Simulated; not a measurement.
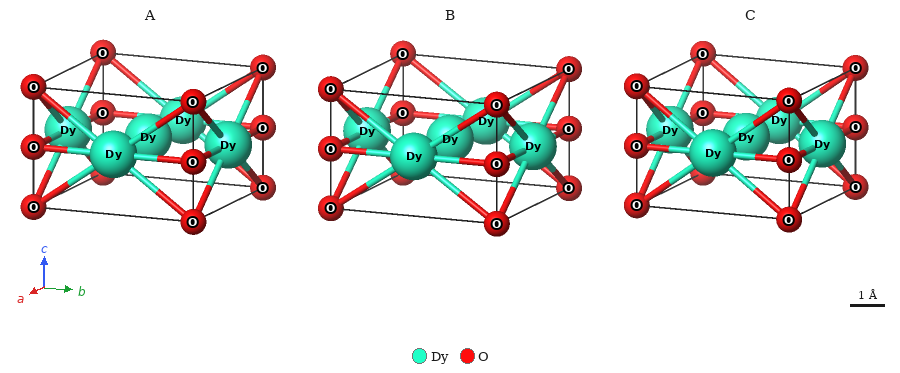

3 geometries from one relaxation of solid Dy3O2 (a generated structure, set up in P4/mmm) (coarse preliminary run), in shuffled order. The picture is a ball-and-stick view of the cell of the calculation, seen slightly off an axis.

Level of theory: DFT PBE, scalar-relativistic, plane waves, PAW; 4f electrons in the core of a trivalent norm-conserving potential. Settings: plane-wave cutoff 630 eV; k-point mesh 4 × 4 × 6; occupations gaussian; smearing width 0.1 eV; no spin polarisation; cell and atoms relaxed; force threshold 0.04 eV/Å; at most 70 steps.

> Put them in the order of the run, from the start to the converged end.

C, A, B. They are steps 0, 1, 6, at +101 meV per atom, +20.7 meV per atom relative to the last. No atom moves by more than 0.005 Å relative to the cell. The drawn cell changes as follows: a = b 5.020 → 5.468 Å (+8.9 %), c 3.681 → 3.684 Å (+0.1 %); the volume changes by +18.7 %. Among the contacts that change: Dy–Dy 3.550 → 3.866 Å, Dy–Dy 2.510 → 2.734 Å, Dy–O 2.510 → 2.734 Å, Dy–O 3.112 → 3.297 Å. The space group stays P4/mmm (No. 123). Over 4 accepted moves (6 points after the start) the energy falls by 101 meV per atom. All forces vanish by symmetry, so only the cell relaxes. The pressure goes from 8.04 to 0.02 GPa. At 2 points the geometry stayed and the basis and grid were re-selected for the new cell (energy shift of 7.7 meV per atom at most each time). The run took 3.1 min on 1 thread of Intel(R) Xeon(R) Processor @ 2.50GHz (Skylake/Cascade Lake), with other jobs on the host, peak memory 0.44 GiB.
